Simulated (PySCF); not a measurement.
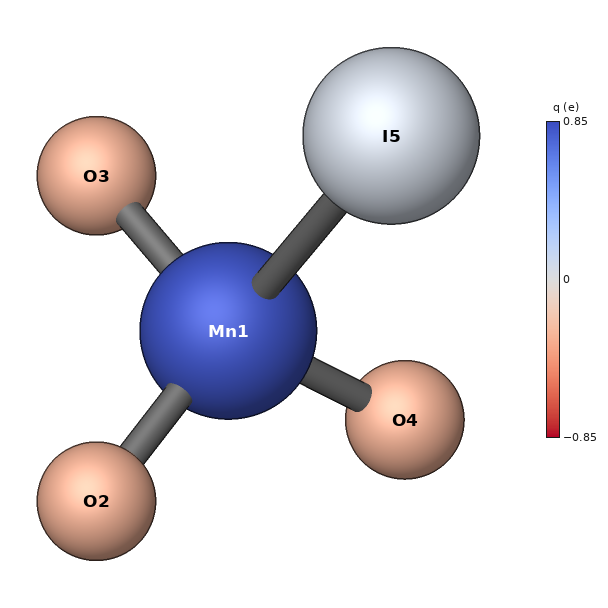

Atoms are coloured by their Mulliken charges. Charge 0, singlet. The computed structure is the end point of a B3LYP/def2-SVP with core potentials optimisation. Properties computed with RKS-based B3LYP, Mn def2-SVP, O def2-SVP, I def2-SVP with ECP28; scalar-relativistic core potentials; density fitting (PySCF 2.14.0).

Give the Mulliken charges atom by atom.

```tsv
atom	value (e)
Mn1	0.80
O2	−0.29
O3	−0.29
O4	−0.29
I5	0.06
```

Mulliken values depend strongly on the basis set and can even reverse the polarity of a bond. The search tried a few shapes and spins; others may lie lower.

Time and hardware: the PySCF run behind this (5 atoms in its input) needed 89 s on 4 threads (processor not recorded).
